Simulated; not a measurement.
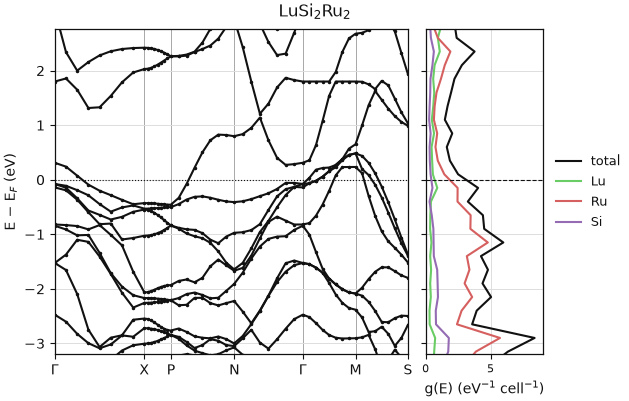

Band structure and density of states. Energies are counted from the Fermi level. The path runs straight from each named point to the next. The partial curves are projected on Löwdin-orthogonalised atomic shells.

**What lattice type does the k path imply?**

A body-centred tetragonal lattice: the path Γ–X–P–N–Γ–M–S runs through the special points of its Brillouin zone.

Calculation on LuSi$_{2}$Ru$_{2}$, space group I4/mmm, 5 atoms in the cell, a structure borrowed from another compound; a = 4.05 Å, b = 4.05 Å, c = 5.65 Å, α = 68.99°, β = 68.99°, γ = 90.00°.

Method: DFT with PBE, PAW plane waves, no spin polarisation, 9×9×7 k mesh, 420 eV cutoff, Fermi-Dirac smearing of 0.1 eV.

**Is there a gap at the Fermi level?**

A metal: 5 bands cross the Fermi level along this path.

**Which levels at P lie nearest to the Fermi level?**

At P the nearest levels lie 0.46 eV below and 2.26 eV above the Fermi level.

**What is the density of states at the Fermi level?**

The density of states at the Fermi level is about 3.3 per eV and cell (mean within 0.25 eV), or 0.65 per atom.

**What carries the states at the Fermi level?**

By projected weight, the states within 0.3 eV of the Fermi level are Ru (60 %), Lu (25 %) and Si (15 %).

The structure was built from a prototype or by substitution, so it need not be a known phase. Spin-orbit coupling is left out, which matters for Lu.

Timing: the run behind this (5 atoms in its input) took 2 min of wall time on one thread (processor not recorded). The program was a development build.
